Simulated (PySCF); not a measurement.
# Run report: CH₂NOSn, single-point calculation

The run: single-point calculation of CH₂NOSn, multiplicity 2. Method and program: SCS-MP2/def2-SVP, UHF, core potentials def2-svp (PySCF 2.14.0).

A bond length was changed on purpose from its optimised value.

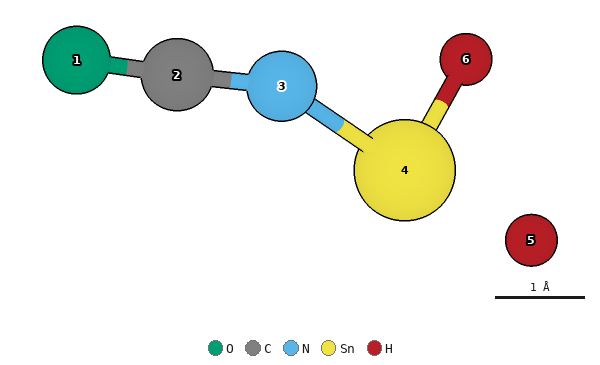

**Figure 1.** The input geometry (ball-and-stick view, seen at a tilt; atoms are numbered from 1 in the order of the input). Sticks mark near contacts. Bond lengths as drawn: C–N 1.20 Å, C–O 1.17 Å, H–Sn 1.72 Å and N–Sn 2.03 Å.

## Key numbers

| quantity | value |
| --- | --- |
| outcome | converged |
| total energy | −382.044230 hartree |
| SCF energy | −381.512023 hartree |
| correlation energy | −0.532207 hartree |
| basis functions | 78 |
| ⟨S²⟩ | 0.858 |
| hardware | 1 thread of Arm Neoverse V1, 112 GiB of memory available, shared host |
| wall time | 3.3 s |
| peak memory | 0.19 GiB |

## Notes

Further notes kept with the run: spin contamination. ⟨S²⟩ is 0.86 against 0.75 for a pure state: the solution is spin-contaminated.

## Input file (input.py)
```python
from pyscf import gto, mp

system = gto.M(
    atom='''
O        1.392116      -2.361628       1.652683
C        0.891216      -1.433128       1.149983
N        0.430416      -0.449128       0.640983
Sn      -1.246684       0.294572      -0.224317
H       -0.474600       1.299100      -2.067100
H       -1.841284       1.427172       0.927883
''',
    ecp={'Sn': 'def2-svp'},
    max_memory=1860,
    basis='def2-svp',
    spin=1,
    verbose=3,
)

hf = system.UHF()
hf.conv_tol = 1e-10
hf.kernel()
if not hf.converged:
    hf = hf.newton().run(hf.mo_coeff, hf.mo_occ)

pt = mp.MP2(hf, frozen=7).run()
e_tot = hf.e_tot + 1.2 * pt.e_corr_os + pt.e_corr_ss / 3
print('Final energy', e_tot)
```

Run as:
```bash
OMP_NUM_THREADS=1 python input.py
```

## The program's output
```
WARN: HOMO -0.637210875682445 >= LUMO -0.637210875682445

converged SCF energy = -381.512022967371  <S^2> = 0.85792368  2S+1 = 2.1051591
E(UMP2) = -382.062368558595  E_corr = -0.550345591224838
E(SCS-UMP2) = -382.044230193537  E_corr = -0.532207226166655
Final energy -382.0442301935373
```
